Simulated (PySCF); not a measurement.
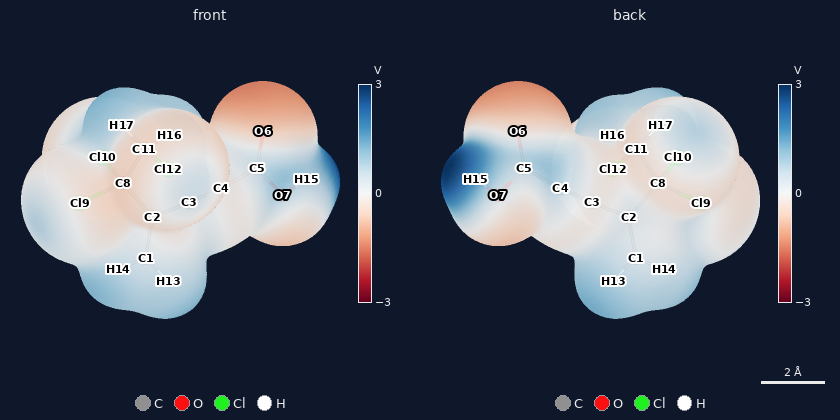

*C₇H₅Cl₃O₂. The molecular electrostatic potential painted on the density surface at 0.002 e/bohr³, seen from the front and from behind; the colour scale runs from red (negative) to blue (positive).*

Geometry: PBE0-D3(BJ)/def2-SVP.

All numbers below come from PySCF 2.14.0, B3LYP/def2-SVPD, SCF density, gas phase.

```xyz
17

C    -0.8749   -1.5171    1.7266
C    -0.6682   -0.8122    0.6048
C     0.6316   -0.3437    0.2529
C     1.7176    0.0948   -0.0706
C     2.9494    0.6936   -0.5362
O     3.0031    1.4753   -1.4495
O     4.0110    0.2869    0.1634
C    -1.7591   -0.4368   -0.3878
Cl   -3.3755   -0.9020    0.1872
Cl   -1.4232   -1.3074   -1.9298
C    -1.7548    1.0455   -0.7455
Cl   -2.0009    2.0598    0.6875
H    -0.0371   -1.7581    2.3831
H    -1.8760   -1.8539    1.9990
H     4.7800    0.7387   -0.2189
H    -0.7833    1.3035   -1.1880
H    -2.5560    1.2447   -1.4678
```

**Describe the electrostatic potential map.**

The most negative region (about −1.4 V) lies over O6, the most positive (about +2.8 V) over H15. Cl9 shows a σ-hole: about +0.8 V at the tip opposite its bond, against about −0.1 V on its flanks. Cl10 shows a σ-hole: about +0.7 V at the tip opposite its bond, against about −0.2 V on its flanks. Cl12 shows a σ-hole: about +0.5 V at the tip opposite its bond, against about −0.4 V on its flanks. O6 is a likely acceptor of a hydrogen bond.

Run time: the TDDFT B3LYP/def2-SVPD run behind this (17 atoms in its input) took 57 s of wall time on 2 threads of AMD EPYC 7R13, with a peak memory of 1.8 GiB. The host was shared with other jobs.
